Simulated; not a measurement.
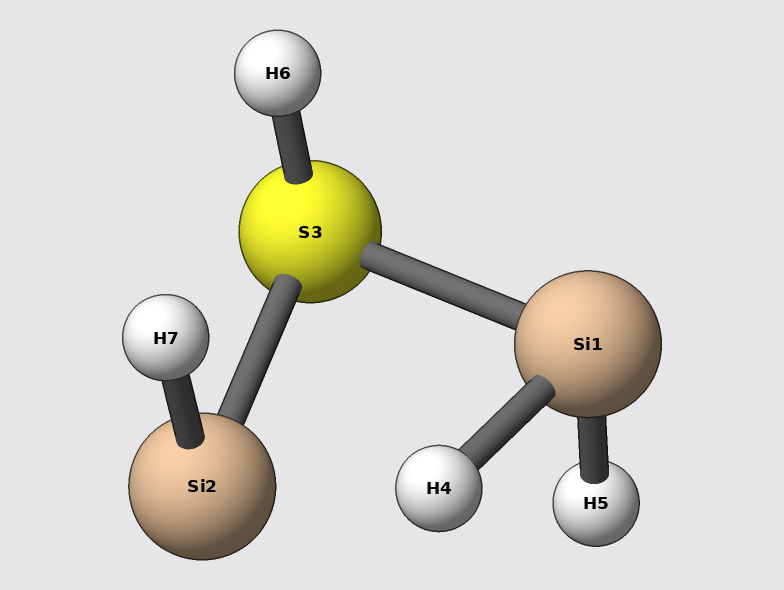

The questions are on Mulliken charges. The geometry was computed by an optimisation with PBE-D4/def2-SVP. No frequency run is at hand to confirm it as a minimum. Properties computed with RKS PBE-D4/def2-SVP.

Which atom carries the highest charge (most positive or least negative)?

Answer. H6 (0.13 e).

And the lowest?

Answer. S3 (−0.16 e).

List the Mulliken charges.

| atom | value (e) |
| --- | --- |
| Si1 | 0.06 |
| Si2 | 0.07 |
| S3 | −0.16 |
| H4 | 0.01 |
| H5 | −0.04 |
| H6 | 0.13 |
| H7 | −0.06 |

Mulliken values depend strongly on the basis set and can even reverse the polarity of a bond.

Timing: the run behind this (7 atoms in its input) took 24 s (wall time) on 2 threads of Arm Neoverse V1. The host was shared, and the program was a development build.
